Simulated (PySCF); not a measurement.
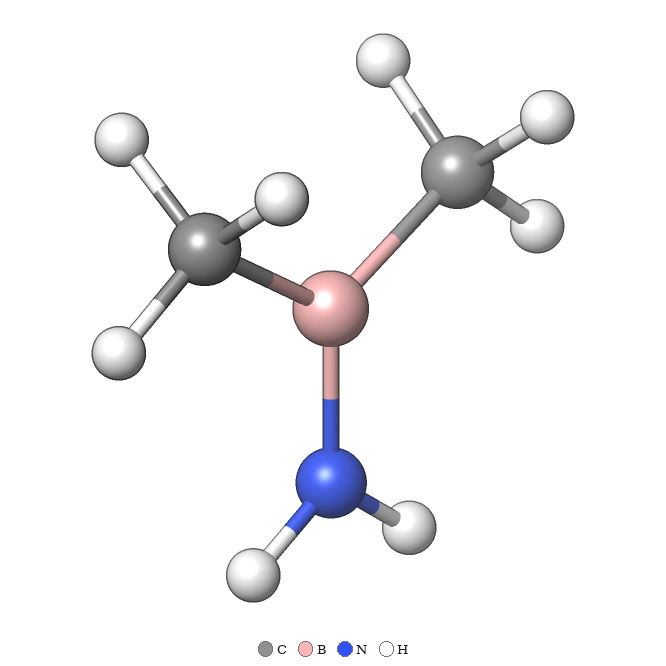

Figure made from data computed with PySCF.

The picture shows a molecular structure as a ball-and-stick model.

> Which formula does it have?

C₂H₈BN, 12 atoms: 2 carbon, 8 hydrogen, 1 boron and 1 nitrogen.

> Write the SMILES.

CB(C)N

Time and hardware: the PBE0-D3(BJ)/def2-SVP geometry optimisation behind this (12 atoms in its input) took 16 s of wall time on one thread (processor not recorded).
